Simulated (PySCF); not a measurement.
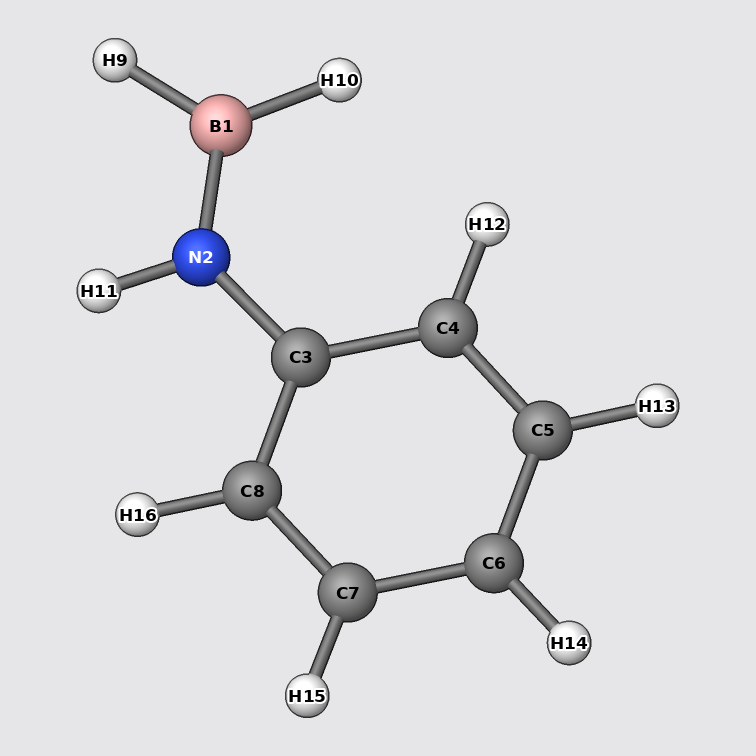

The questions are on Mulliken charges. Computed geometry: PBE0-D3(BJ)/def2-SVP optimisation. No frequency run is at hand to confirm it as a minimum. Properties computed with PBE0/pcSseg-1 in acetonitrile (IEF-PCM) (PySCF 2.14.0).

Which atom carries the highest charge (most positive or least negative)?

Answer. H11 (0.23 e).

And the lowest?

Answer. N2 (−0.49 e).

Give the Mulliken charges atom by atom.

```json
{"atom": "B1", "value (e)": "0.14"}
{"atom": "N2", "value (e)": "−0.49"}
{"atom": "C3", "value (e)": "0.11"}
{"atom": "C4", "value (e)": "−0.10"}
{"atom": "C5", "value (e)": "−0.10"}
{"atom": "C6", "value (e)": "−0.10"}
{"atom": "C7", "value (e)": "−0.10"}
{"atom": "C8", "value (e)": "−0.11"}
{"atom": "H9", "value (e)": "−0.02"}
{"atom": "H10", "value (e)": "−0.05"}
{"atom": "H11", "value (e)": "0.23"}
{"atom": "H12", "value (e)": "0.13"}
{"atom": "H13", "value (e)": "0.11"}
{"atom": "H14", "value (e)": "0.11"}
{"atom": "H15", "value (e)": "0.11"}
{"atom": "H16", "value (e)": "0.12"}
```

Mulliken values depend strongly on the basis set and can even reverse the polarity of a bond.

Timing: the PBE0/pcSseg-1 NMR shielding run behind this (16 atoms in its input) needed 21 s on one thread of Arm Neoverse V1, with a peak memory of 1 GiB. The host was shared, so the time is rough.
